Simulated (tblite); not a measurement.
Geometry relaxation, with input and output: CH$_{7}$ClFNSi$_{2}$

- system: CH$_{7}$ClFNSi$_{2}$, SMILES N[Si](F)(Cl)C[SiH3]
- method: GFN2-xTB geometry optimisation, gas phase (tblite 0.8.0)

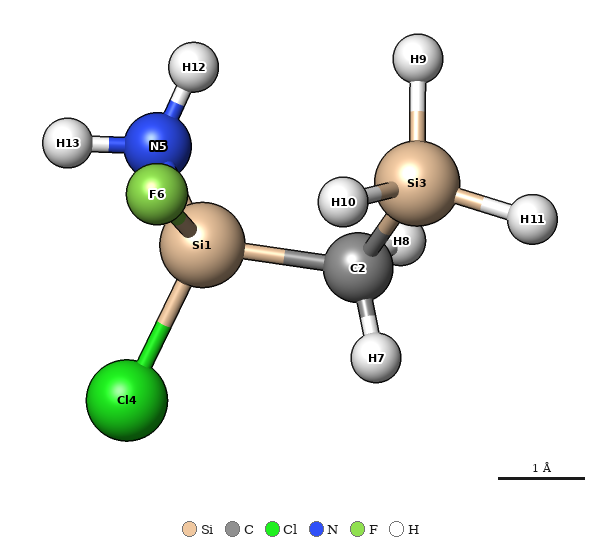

Figure 1. The input geometry (ball-and-stick view, seen at a tilt; atoms are numbered from 1 in the order of the input).

## Input
```
{"job": {"kind": "relax", "xc": "GFN2-xTB", "basis": "xTB"}, "charge": 0, "multiplicity": 1}
Si    -1.103768    -0.112378     0.393988
C      0.482063    -0.966812    -0.018548
Si     1.879005     0.089565     0.685950
Cl    -2.441661    -1.557662     1.011206
N     -1.811903     0.757662    -1.005897
F     -0.879905     1.015455     1.623572
H      0.517116    -1.933791     0.501789
H      0.629753    -1.116508    -1.122276
H      2.102223     1.326170    -0.109636
H      1.504478     0.512668     2.047516
H      3.100645    -0.675831     0.686259
H     -1.199514     1.471561    -1.412309
H     -2.709486     1.179452    -0.625378
```

The first line tells a small driver script what to run in tblite; the rest is the geometry in Å.

Run on 1 CPU thread, shared host.

Run as:
```bash
OMP_NUM_THREADS=1 python <driver script> task.json out
```

## The program's output
```
step      E/eV     max force
  0    -584.20814    2.213
  1    -584.39312    1.068
  2    -584.48326    0.766
  3    -584.51627    0.698
  4    -584.54471    0.344
  5    -584.55502    0.358
  6    -584.57560    0.514
  7    -584.58881    0.511
  8    -584.60196    0.327
  9    -584.61082    0.303
 10    -584.61832    0.231
 11    -584.62526    0.265
 12    -584.63135    0.208
 13    -584.63578    0.174
 14    -584.63920    0.174
 15    -584.64256    0.222
 16    -584.64652    0.191
 17    -584.65068    0.168
 18    -584.65451    0.161
 19    -584.65741    0.116
 20    -584.65913    0.103
 21    -584.66015    0.074
 22    -584.66109    0.099
 23    -584.66234    0.106
 24    -584.66379    0.115
 25    -584.66486    0.081
 26    -584.66532    0.042
 27    -584.66554    0.040
 28    -584.66582    0.052
 29    -584.66625    0.073
 30    -584.66675    0.067
 31    -584.66719    0.058
 32    -584.66759    0.055
 33    -584.66806    0.058
 34    -584.66861    0.072
 35    -584.66909    0.057
 36    -584.66940    0.042
 37    -584.66963    0.038
 38    -584.66994    0.053
 39    -584.67034    0.060
 40    -584.67069    0.048
 41    -584.67092    0.039
 42    -584.67113    0.044
 43    -584.67147    0.064
 44    -584.67210    0.086
 45    -584.67298    0.080
 46    -584.67378    0.077
 47    -584.67435    0.056
 48    -584.67483    0.078
 49    -584.67551    0.103
 50    -584.67653    0.102
 51    -584.67756    0.089
 52    -584.67831    0.091
 53    -584.67895    0.086
 54    -584.67963    0.109
 55    -584.68047    0.092
 56    -584.68120    0.042
 57    -584.68149    0.043
 58    -584.68166    0.042
 59    -584.68187    0.039
 60    -584.68219    0.031
 61    -584.68253    0.034
 62    -584.68276    0.042
 63    -584.68288    0.025
 64    -584.68298    0.042
 65    -584.68309    0.036
 66    -584.68327    0.034
 67    -584.68335    0.029
 68    -584.68341    0.020
 69    -584.68343    0.015
 70    -584.68348    0.023
 71    -584.68355    0.034
 72    -584.68366    0.041
 73    -584.68379    0.037
 74    -584.68391    0.025
 75    -584.68402    0.025
 76    -584.68415    0.030
 77    -584.68432    0.032
 78    -584.68452    0.034
 79    -584.68479    0.033
 80    -584.68517    0.050
 81    -584.68571    0.079
 82    -584.68638    0.095
 83    -584.68700    0.087
 84    -584.68759    0.054
 85    -584.68808    0.041
 86    -584.68843    0.038
 87    -584.68863    0.045
 88    -584.68880    0.044
 89    -584.68903    0.046
 90    -584.68947    0.038
 91    -584.68975    0.033
 92    -584.68994    0.042
 93    -584.69012    0.049
 94    -584.69031    0.050
 95    -584.69077    0.043
 96    -584.69099    0.039
 97    -584.69124    0.031
 98    -584.69140    0.036
 99    -584.69157    0.034
100    -584.69169    0.026
101    -584.69179    0.026
102    -584.69191    0.032
103    -584.69211    0.042
104    -584.69240    0.046
105    -584.69271    0.046
106    -584.69294    0.038
107    -584.69311    0.033
108    -584.69330    0.039
109    -584.69361    0.044
110    -584.69398    0.041
111    -584.69423    0.038
112    -584.69441    0.026
113    -584.69449    0.026
114    -584.69454    0.023
115    -584.69461    0.017
116    -584.69473    0.024
117    -584.69479    0.032
118    -584.69489    0.031
119    -584.69498    0.024
120    -584.69507    0.022
121    -584.69514    0.022
122    -584.69522    0.024
123    -584.69532    0.027
124    -584.69543    0.027
125    -584.69557    0.033
126    -584.69575    0.038
127    -584.69592    0.044
128    -584.69612    0.046
129    -584.69639    0.047
130    -584.69676    0.050
131    -584.69724    0.049
132    -584.69764    0.084
133    -584.69800    0.055
134    -584.69828    0.041
135    -584.69846    0.029
136    -584.69856    0.088
137    -584.69877    0.041
138    -584.69895    0.025
139    -584.69905    0.018
140    -584.69909    0.013
141    -584.69911    0.012
142    -584.69912    0.012
143    -584.69914    0.010
144    -584.69915    0.010
145    -584.69916    0.012
146    -584.69917    0.007
```

## Trajectory as extended XYZ (Å, eV, eV/Å), 8 of the 26 frames kept, from step=0 to step=146
```
13
Properties=species:S:1:pos:R:3:forces:R:3 step=0 energy=-584.20814
Si   -1.1038   -0.1124    0.3940   -1.4980   0.8890  -0.5250
C     0.4821   -0.9668   -0.0185    0.6970  -0.3450  -0.6750
Si    1.8790    0.0896    0.6860    0.2890   0.8450   0.2290
Cl   -2.4417   -1.5577    1.0112    0.3550   0.7260  -0.1080
N    -1.8119    0.7577   -1.0059   -0.4550   0.0510   2.1660
F    -0.8799    1.0155    1.6236   -0.3970  -0.9280  -0.8470
H     0.5171   -1.9338    0.5018   -0.0100   0.1710  -0.4600
H     0.6298   -1.1165   -1.1223   -0.2780  -0.0260   1.1180
H     2.1022    1.3262   -0.1096   -0.1340  -0.3260   0.0940
H     1.5045    0.5127    2.0475    0.2740  -0.1520  -0.1810
H     3.1006   -0.6758    0.6863    0.3670  -0.2560   0.0180
H    -1.1995    1.4716   -1.4123   -0.5970  -0.3280   0.2720
H    -2.7095    1.1795   -0.6254    1.3880  -0.3210  -1.1020
13
Properties=species:S:1:pos:R:3:forces:R:3 step=24 energy=-584.66379
Si   -1.1946   -0.1212    0.4281   -0.0580   0.0540   0.0180
C     0.4880   -0.8742    0.0479    0.0270   0.0100   0.0040
Si    1.9772    0.1185    0.7046    0.0780   0.0810   0.0240
Cl   -2.6163   -1.4339    0.9583   -0.0190  -0.0380   0.0160
N    -1.8126    0.7665   -0.8979    0.0070   0.0130   0.0110
F    -1.0312    0.8229    1.7432   -0.0250   0.0010  -0.0170
H     0.5300   -1.8810    0.4584    0.0140  -0.0330   0.0520
H     0.5915   -0.9914   -1.0280   -0.0010  -0.0120  -0.0640
H     2.1395    1.3147   -0.1368   -0.0240  -0.0560   0.0590
H     1.7814    0.5021    2.1035    0.0180  -0.0270  -0.0750
H     3.1811   -0.7149    0.5936   -0.0490   0.0100  -0.0210
H    -1.2130    1.3513   -1.4538   -0.0220   0.0020   0.0290
H    -2.7519    1.1303   -0.8648    0.0560  -0.0050  -0.0350
13
Properties=species:S:1:pos:R:3:forces:R:3 step=42 energy=-584.67113
Si   -1.2139   -0.1177    0.4425   -0.0350  -0.0050  -0.0030
C     0.4754   -0.8677    0.0773   -0.0100   0.0120   0.0050
Si    1.9797    0.1309    0.6847    0.0320   0.0010   0.0150
Cl   -2.6177   -1.4616    0.9463   -0.0220   0.0080  -0.0160
N    -1.7830    0.7636   -0.9099    0.0160   0.0240   0.0120
F    -1.0980    0.8273    1.7608    0.0190   0.0030  -0.0160
H     0.5277   -1.8600    0.5245    0.0050   0.0000   0.0070
H     0.5644   -1.0194   -0.9973    0.0050  -0.0210  -0.0060
H     2.1179    1.3535   -0.1153   -0.0360  -0.0220   0.0120
H     1.8462    0.4651    2.1004    0.0010   0.0010  -0.0130
H     3.1606   -0.7157    0.4881    0.0210   0.0190  -0.0080
H    -1.1624    1.3820   -1.4024    0.0130   0.0060  -0.0060
H    -2.7280    1.1091   -0.9434   -0.0080  -0.0240   0.0190
13
Properties=species:S:1:pos:R:3:forces:R:3 step=66 energy=-584.68327
Si   -1.2185   -0.1237    0.4359   -0.0010  -0.0030   0.0030
C     0.4625   -0.9314    0.1634    0.0040   0.0000   0.0000
Si    1.9618    0.1435    0.6403   -0.0110  -0.0050   0.0130
Cl   -2.7120   -1.4089    0.8216   -0.0070   0.0000  -0.0060
N    -1.6857    0.8080   -0.9209   -0.0330   0.0020   0.0100
F    -1.1113    0.7928    1.7743   -0.0020  -0.0050   0.0030
H     0.5150   -1.8587    0.7338    0.0060   0.0010   0.0020
H     0.5493   -1.2188   -0.8832   -0.0020  -0.0030  -0.0030
H     1.8840    1.4256   -0.0657    0.0050   0.0020  -0.0120
H     1.9843    0.3657    2.0847    0.0010   0.0050  -0.0140
H     3.1753   -0.5691    0.2284   -0.0030   0.0070   0.0020
H    -1.0822    1.5276   -1.2778    0.0190   0.0000  -0.0010
H    -2.6535    1.0370   -1.0787    0.0260  -0.0010   0.0040
13
Properties=species:S:1:pos:R:3:forces:R:3 step=84 energy=-584.68759
Si   -1.2366   -0.1687    0.4569   -0.0230  -0.0130   0.0080
C     0.4492   -0.9615    0.1828    0.0420  -0.0040  -0.0050
Si    1.9237    0.1760    0.5863    0.0440   0.0090   0.0180
Cl   -2.7716   -1.4346    0.7370    0.0360   0.0280  -0.0270
N    -1.6188    0.8349   -0.8735   -0.0230  -0.0010   0.0040
F    -1.1556    0.6681    1.8479   -0.0150   0.0090  -0.0020
H     0.5420   -1.8604    0.7915   -0.0180  -0.0030   0.0070
H     0.5163   -1.2904   -0.8525    0.0210  -0.0110  -0.0130
H     1.8311    1.4158   -0.1961   -0.0200  -0.0360   0.0160
H     1.9264    0.4789    2.0171    0.0140   0.0160  -0.0380
H     3.1663   -0.5172    0.2229   -0.0530   0.0030   0.0090
H    -0.9460    1.4904   -1.2292    0.0260   0.0050   0.0090
H    -2.5572    1.1581   -1.0350   -0.0330  -0.0010   0.0130
13
Properties=species:S:1:pos:R:3:forces:R:3 step=108 energy=-584.69330
Si   -1.2512   -0.2076    0.4539   -0.0060   0.0100  -0.0020
C     0.4457   -0.9944    0.2366    0.0100   0.0050  -0.0030
Si    1.9018    0.1971    0.5281    0.0360  -0.0100  -0.0120
Cl   -2.7944   -1.4870    0.5422   -0.0050   0.0010   0.0070
N    -1.5638    0.8869   -0.8223    0.0120   0.0250  -0.0040
F    -1.2513    0.5408    1.8970   -0.0060  -0.0110   0.0070
H     0.5536   -1.8386    0.9168   -0.0270   0.0000   0.0190
H     0.5147   -1.4079   -0.7680    0.0200   0.0000  -0.0150
H     1.7502    1.3654   -0.3460    0.0140   0.0050  -0.0230
H     1.9453    0.6402    1.9197   -0.0130  -0.0160  -0.0010
H     3.1424   -0.5092    0.1884   -0.0290   0.0200   0.0110
H    -0.8457    1.5187   -1.1314   -0.0110  -0.0050   0.0080
H    -2.4782    1.2850   -0.9587    0.0040  -0.0250   0.0070
13
Properties=species:S:1:pos:R:3:forces:R:3 step=126 energy=-584.69575
Si   -1.2506   -0.2204    0.4501   -0.0330   0.0150   0.0110
C     0.4512   -1.0007    0.2493   -0.0130  -0.0120  -0.0060
Si    1.9048    0.2036    0.4968   -0.0010  -0.0160  -0.0030
Cl   -2.7978   -1.5015    0.4568    0.0170   0.0050   0.0030
N    -1.5515    0.9260   -0.7807    0.0080   0.0030  -0.0210
F    -1.2868    0.4658    1.9236    0.0100  -0.0080  -0.0010
H     0.5551   -1.8167    0.9649    0.0050   0.0060  -0.0080
H     0.5237   -1.4530   -0.7384    0.0060   0.0000  -0.0010
H     1.7850    1.3132   -0.4568   -0.0030   0.0040   0.0100
H     1.8991    0.7163    1.8659    0.0170   0.0040  -0.0290
H     3.1500   -0.5205    0.2221   -0.0130   0.0080   0.0270
H    -0.8405    1.5745   -1.0689    0.0010  -0.0030   0.0210
H    -2.4725    1.3028   -0.9285   -0.0010  -0.0070  -0.0020
13
Properties=species:S:1:pos:R:3:forces:R:3 step=146 energy=-584.69917
Si   -1.2541   -0.2367    0.4527    0.0010  -0.0030   0.0000
C     0.4495   -1.0160    0.2573    0.0000  -0.0040   0.0000
Si    1.8986    0.2033    0.4443   -0.0030   0.0060   0.0000
Cl   -2.7957   -1.5182    0.3458    0.0000   0.0040   0.0000
N    -1.5207    0.9780   -0.7192    0.0040  -0.0060   0.0010
F    -1.3113    0.3641    1.9622   -0.0020   0.0020  -0.0040
H     0.5654   -1.8041    1.0016   -0.0010   0.0000  -0.0010
H     0.5176   -1.5031   -0.7141    0.0030   0.0010   0.0010
H     1.8332    1.1979   -0.6326    0.0020   0.0000   0.0010
H     1.8347    0.8810    1.7380    0.0000  -0.0010  -0.0020
H     3.1514   -0.5486    0.3357    0.0020  -0.0020   0.0000
H    -0.8497    1.7131   -0.8559    0.0020   0.0000   0.0030
H    -2.4499    1.2789   -0.9596   -0.0060   0.0020   0.0020
```

## Key numbers

```csv
quantity,value
outcome,converged
total energy,−584.6992 eV
wall time,4.4 s
peak memory,0.18 GiB
```

Hardware used: one thread of Arm Neoverse V1. The machine was shared with other jobs.
